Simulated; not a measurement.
CHF₂ (charge +1): single-point calculation

The run: single-point calculation of CHF₂, charge +1, multiplicity 3. Method and program: UKS PBE0-D4/def2-SVP.

The geometry comes from this level: PBE0-D4/def2-TZVPP.

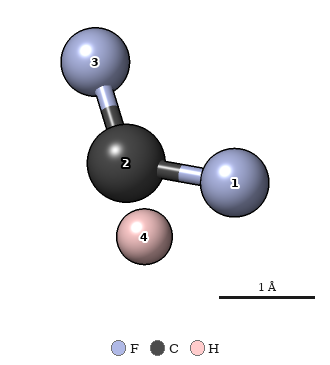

Figure 1. The structure as given in the input (ball-and-stick view, seen at a tilt; atoms are numbered from 1 in the order of the input). Bond lengths as drawn: C–F 1.26 Å.

### The input
```yaml
crystal:
  periodic: [false, false, false]
  atoms:
    - { symbol: F, position_ang: [-1.11224892, -0.10244105, -0.12108213] }
    - { symbol: C, position_ang: [-0.01397933, 0.27810091, 0.37772178] }
    - { symbol: F, position_ang: [1.11873922, -0.0894006, -0.04854639] }
    - { symbol: H, position_ang: [-0.00228097, 1.54322074, -0.20955325] }
magnetization:
  spin_polarized: true
  initial_magnetization: 2
total_charge: 1
basis:
  gaussian: { orbitals: def2-SVP }
hamiltonian:
  xc: pbe0
  dispersion: d4
```

Hardware: 2 threads of Intel Xeon @ 2.90GHz (Ice Lake), 64 GiB of memory available, shared host.

Command:
```bash
dft run input.yaml --threads 2 --pin off --max-ram 5120MiB --backend cpu --events-out ev --progress --plain --runs-dir out
```

### What the program printed
```
Engine: dft, x86_64-unknown-linux-gnu
Functional definition: PBE0
  parameter a = 0.25
  parameter kappa = 0.804
  parameter beta = 0.06672455060314922
  exchange = (1 - a)*pbe_x(kappa = kappa, mu = beta*pi^2/3) + a*exact_x
  correlation = pbe_c(beta = beta)
459 factors; integrals over basis functions are off by at most 6.4e-4 eV
mean field evaluation 1: about -6453.9169 eV, gradient 4.2e1 eV
mean field evaluation 2: about -6446.5110 eV, gradient 6.5e1 eV
mean field evaluation 4: about -6459.3440 eV, gradient 1.2e0 eV
mean field evaluation 8: about -6459.5049 eV, gradient 9.4e-2 eV
mean field evaluation 16: about -6459.5050 eV, gradient 5.1e-4 eV
mean field -6459.50501899 eV, -237.3824310380 hartree, gradient 2.7e-5 eV, S^2 2.004030; 0 other end points of the search recorded, 0 dependent functions left out
reference -6459.50503215 eV, -237.3824315217 hartree; 13, 11 occupied and 34, 36 virtual orbitals, 459 factors
Total energy: -6459.52287991 eV, -237.3830874150 hartree
```

### Summary

- outcome: converged
- total energy: −6459.5229 eV
- mean-field energy: −6459.5050 eV
- ⟨S²⟩: 2.004
- SCF solution under orbital rotations: stable
- wall time: 0.67 s (CPU time 1.2 s)
- peak memory: 0.11 GiB
